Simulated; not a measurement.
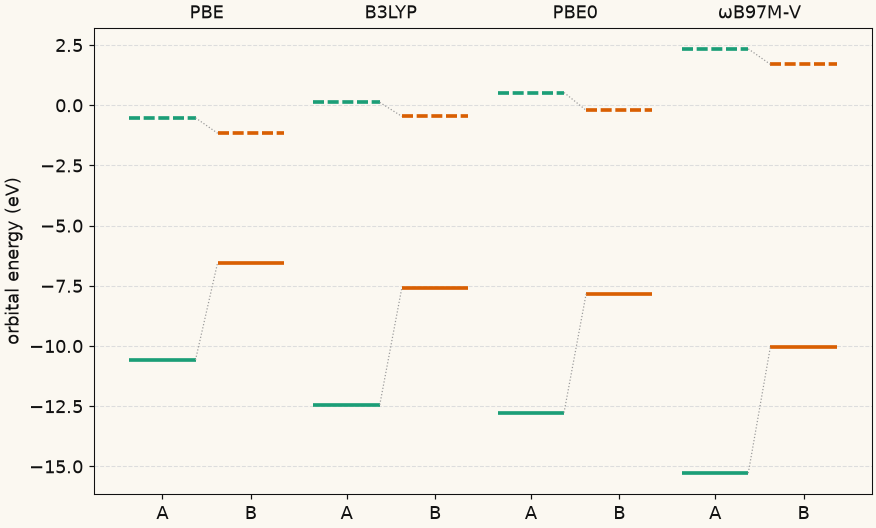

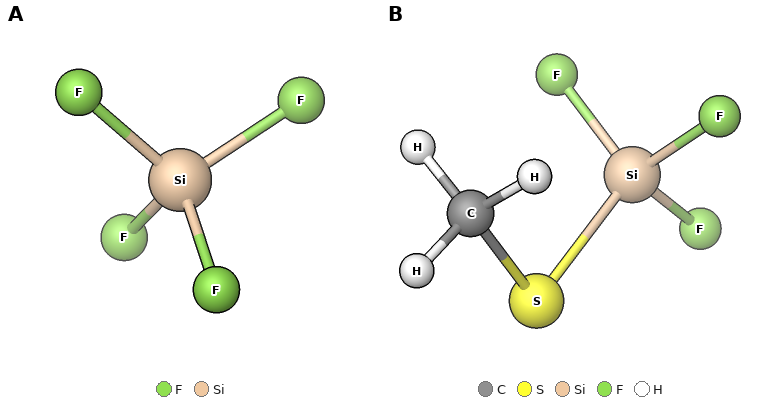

One change: A, SiF₄ (SMILES F[Si](F)(F)F), becomes B, CH₃F₃SSi (SMILES CS[Si](F)(F)F). F on Si is replaced by CH₃S (bound through S). HOMO (solid) and LUMO (dashed) computed in def2-TZVPP at PBE0-D4/def2-TZVP geometries, both minima by their frequencies, gas phase. Empty levels above zero depend strongly on the basis.

> What does the change do to HOMO and LUMO?

PBE: the HOMO rises by 4.04 eV, the LUMO falls by 0.64 eV, and the separation goes from 10.06 to 5.38 eV. B3LYP: the HOMO rises by 4.87 eV, the LUMO falls by 0.58 eV, and the separation goes from 12.56 to 7.11 eV. PBE0: the HOMO rises by 4.94 eV, the LUMO falls by 0.74 eV, and the separation goes from 13.30 to 7.62 eV. ωB97M-V: the HOMO rises by 5.24 eV, the LUMO falls by 0.64 eV, and the separation goes from 17.62 to 11.74 eV.

> Do the functionals agree on the effect?

They agree on the direction for both levels; the HOMO shift lies between 4.04 and 5.24 eV and the LUMO shift between −0.74 and −0.58 eV, while the separations themselves differ by up to 7.6 eV between functionals.
